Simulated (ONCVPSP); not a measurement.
```json
{"Element": "protactinium (Pa)", "Generator": "ONCVPSP 4.0.1", "Type": "optimised norm-conserving Vanderbilt (ONCV)", "Functional": "PBE", "Relativity": "scalar-relativistic", "Frozen core": "[Rn]", "Valence charge": "5", "Reference configuration": "5f2 6d2 7s1", "Partial waves": "7s: rc 3.50 bohr, ncon 4, nbas 9, qcut 1.5 1/bohr, 1 projector; p scattering state at 0.04 Ha: rc 3.70 bohr, ncon 3, nbas 7, qcut 2.4 1/bohr, 2 projectors, debl 1.6 Ha; 6d: rc 3.55 bohr, ncon 4, nbas 9, qcut 4.4 1/bohr, 3 projectors, debl 2.7 Ha; 5f: rc 2.10 bohr, ncon 4, nbas 8, qcut 8.6 1/bohr, 2 projectors, debl 2.4 Ha", "Local potential": "polynomial inside 1.35 bohr (lpopt 5, dvloc0 0 Ha)", "Core correction": "Teter function, fcfact 3.25, rcfact 1.7"}
```

In the p channel the program set the typed energies aside and used 0.050, 1.650 Ha.

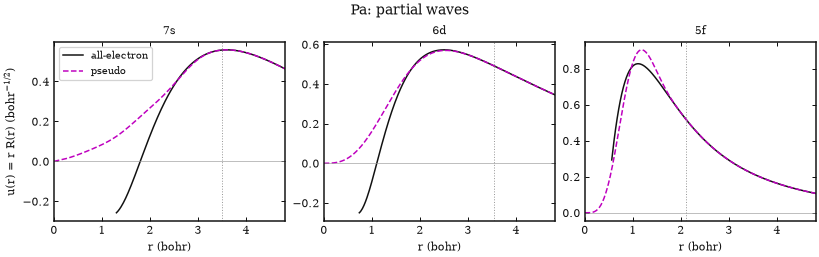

All-electron valence functions (solid) with their pseudo partners (dashed). Dotted lines mark the matching radii. The all-electron curves start outside the innermost oscillations, which aren't drawn.

Pseudo-waves: 7s has no node; 6d has no node; 5f has no node.

* Cutoffs needed: 28 Ha and 31 Ha (the cutoffs at which the residual kinetic energy of the hardest occupied pseudo-wave falls to 1 and 0.1 mHa per electron)
* Ghost test: GHOST(-) flagged for s at -263.4 eV, s at -48.5 eV, p at -132.3 eV, p at -0.82 eV; GHOST(+) flagged for p at 37.6 eV, d at 172.6 eV
* Configuration tests: 2 of 4 tests not solved
* rms error of d²Exc/dni dnj: 18.00 mHa without and 13.62 mHa with the model core

Timing: the ONCVPSP run behind this needed 5.5 s of wall time on one thread (processor not recorded).
